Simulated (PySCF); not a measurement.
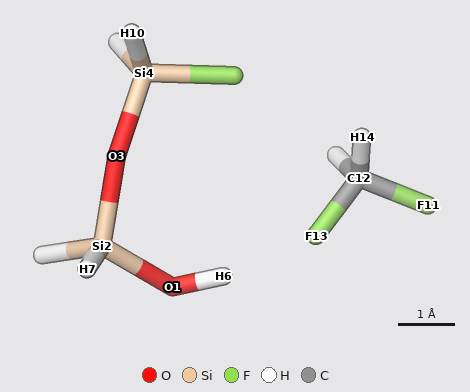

Figure 1. The input geometry (stick view, seen on its broad side; atoms are numbered from 1 in the order of the input). Bond lengths as drawn: C–F 1.34 to 1.36 Å, C–H 1.10 Å, F–Si 1.62 Å, H–O 0.96 Å, H–Si 1.45 to 1.46 Å and O–Si 1.59 to 1.64 Å.

# NMR shielding calculation, with input and output: CH7F3O2Si2

System: CH7F3O2Si2, SMILES O[SiH2]O[SiH2]F.FCF.
Method: GIAO PBE0/pcSseg-1 NMR shielding, non-relativistic, gas phase (PySCF 2.14.0).

The geometry comes from this level: GFN2-xTB, proton held. Figures and captions count atoms from 1; the log counts them from 0 in places.

**Input**
```
{"job": {"kind": "nmr", "xc": "PBE0", "basis": "pcSseg-1", "pop": false, "iso": false}, "charge": 0, "multiplicity": 1, "parts": [{"atoms": "0-9", "charge": 0, "multiplicity": 1}, {"atoms": "10-14", "charge": 0, "multiplicity": 1}]}
O      0.440320    -0.510440     2.140930
Si     0.255330     0.783280     1.204990
O      0.005300     0.354400    -0.356960
Si    -0.421500    -0.406620    -1.688720
F      0.105320    -1.932880    -1.559640
H      0.961110    -1.276470     1.891180
H      1.444930     1.620190     1.125170
H     -0.967410     1.410160     1.672950
H     -1.862770    -0.531620    -1.788340
H      0.324970     0.165080    -2.791040
F      1.752150    -4.966280     0.878740
C      1.296880    -3.832080     0.322980
F      1.631520    -2.810510     1.147990
H      1.787650    -3.676570    -0.643940
H      0.204680    -3.877200     0.249170
```

The first line tells a small driver script what to run in PySCF; the rest is the geometry in Å.

Launch command:
```bash
OMP_NUM_THREADS=1 python <driver script> task.json out
```

**What the program printed**
```
coarse grid: 14104 points
cycle   1  E = -1070.3276136139  dE =  8.722e-01  |g| = 1.229e+00  |ddm| = 3.369e+00
cycle   2  E = -1070.0275605481  dE =  3.001e-01  |g| = 1.807e+00  |ddm| = 1.936e+00
cycle   3  E = -1070.5728943521  dE = -5.453e-01  |g| = 8.218e-02  |ddm| = 1.296e+00
cycle   4  E = -1070.5736568718  dE = -7.625e-04  |g| = 5.752e-02  |ddm| = 9.225e-02
cycle   5  E = -1070.5741597386  dE = -5.029e-04  |g| = 1.032e-02  |ddm| = 3.404e-02
cycle   6  E = -1070.5741746039  dE = -1.487e-05  |g| = 2.912e-03  |ddm| = 7.394e-03
cycle   7  E = -1070.5741758794  dE = -1.275e-06  |g| = 9.540e-04  |ddm| = 2.074e-03
final grid: 129896 points
cycle   8  E = -1070.6575547310  dE = -3.153e-05  |g| = 9.489e-03  |ddm| = 1.544e-02
cycle   9  E = -1070.6575402444  dE =  1.449e-05  |g| = 1.334e-02  |ddm| = 1.305e-02
cycle  10  E = -1070.6575701481  dE = -2.990e-05  |g| = 8.884e-04  |ddm| = 7.909e-03
cycle  11  E = -1070.6575702916  dE = -1.435e-07  |g| = 2.377e-04  |ddm| = 6.849e-04
cycle  12  E = -1070.6575702991  dE = -7.474e-09  |g| = 1.169e-04  |ddm| = 1.810e-04
cycle  13  E = -1070.6575703012  dE = -2.102e-09  |g| = 1.482e-05  |ddm| = 7.224e-05
cycle  14  E = -1070.6575703012  dE = -2.956e-11  |g| = 7.069e-06  |ddm| = 1.156e-05
```

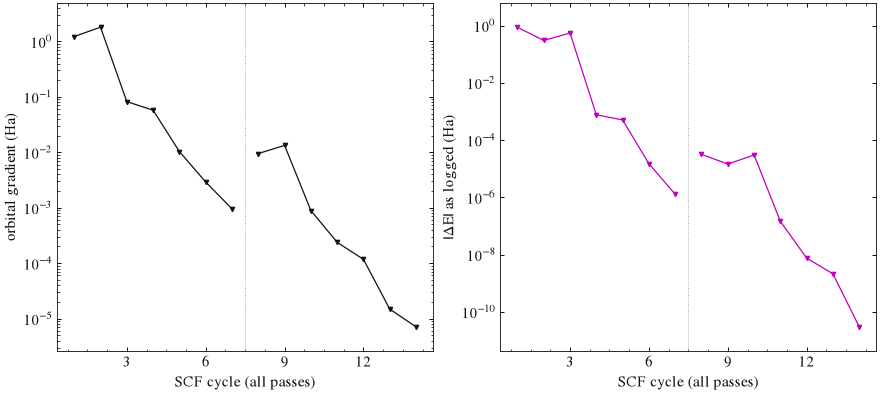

Figure 2. Convergence of the self-consistent field: orbital gradient and size of the energy change against the SCF cycle. The dotted line marks the change from a coarse to the final integration grid. The first 7 cycles use a coarse grid, the final grid takes over at cycle 8, and the field converges after 14 cycles in all.

```
converged SCF energy = -1070.6575703012

GIAO shielding tensors (ppm)
atom      isotropic    diamagn.    paramagn.     s11        s22        s33       span
  0 O      282.378     392.086    -109.708    230.182    287.306    329.646     99.464
  1 Si     391.917     880.840    -488.923    372.455    395.949    407.345     34.890
  2 O      240.670     399.897    -159.228    161.136    227.497    333.376    172.240
  3 Si     384.054     880.698    -496.644    372.847    379.314    400.001     27.154
  4 F      339.311     474.335    -135.024    254.736    360.085    403.112    148.376
  5 H       27.480      33.449      -5.969     16.293     20.644     45.502     29.209
  6 H       26.626      30.204      -3.578     22.982     24.588     32.308      9.326
  7 H       26.909      30.275      -3.366     23.273     24.651     32.802      9.529
  8 H       26.655      30.452      -3.796     23.268     24.241     32.456      9.188
  9 H       26.754      30.034      -3.280     23.208     24.344     32.709      9.501
 10 F      326.847     461.866    -135.020    214.165    322.866    443.508    229.343
 11 C       70.771     243.619    -172.848     52.653     68.492     91.169     38.515
 12 F      346.547     477.886    -131.339    231.687    347.087    460.867    229.180
 13 H       25.468      28.824      -3.356     21.063     27.048     28.293      7.230
 14 H       25.504      29.808      -4.305     21.267     27.086     28.157      6.890
```

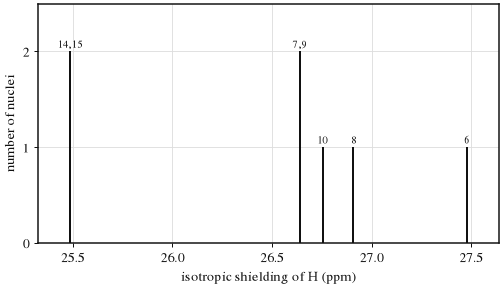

Figure 3. Isotropic shieldings of the hydrogen nuclei in this fixed geometry, labelled by atom number; shielding grows to the right, so chemical shift grows to the left. The least shielded is H14 (25.5 ppm), the most shielded H6 (27.5 ppm).

**Summary**

```tsv
quantity	value
outcome	converged
total energy	−1070.657570 hartree
HOMO	−8.63 eV
LUMO	0.66 eV
dipole moment	2.52 D
isotropic shielding, O	240.7 to 282.4 ppm
isotropic shielding, Si	384.1 to 391.9 ppm
isotropic shielding, F	326.8 to 346.5 ppm
isotropic shielding, H	25.5 to 27.5 ppm
isotropic shielding, C	70.8 ppm
hardware	1 CPU thread, shared host
wall time	21 s
peak memory	0.89 GiB
```

Hardware: one thread of AMD EPYC 7B13. The machine was shared with other jobs.
